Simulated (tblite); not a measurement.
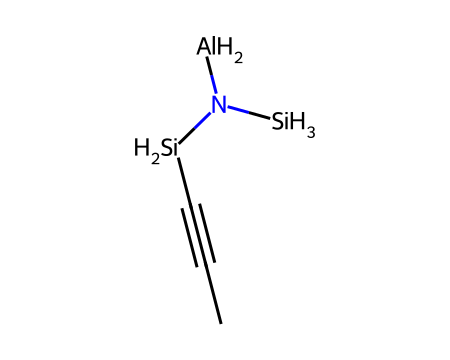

Simulated data, not a measurement (program: tblite).

Q: Transcribe the drawing into SMILES.

A: CC#C[SiH2][N]([AlH2])[SiH3]

Q: What is the molecular formula?

A: C3H10AlNSi2.

Q: An optimisation with GFN2-xTB gave a structure of which point group?

A: C1. Other conformers may differ.

Cost: the GFN2-xTB harmonic vibrations run behind this (17 atoms in its input) took 1.3 s on one thread of Intel Xeon Platinum 8259CL, with a peak memory of 0.18 GiB. The host was shared with other jobs, which can slow a run.
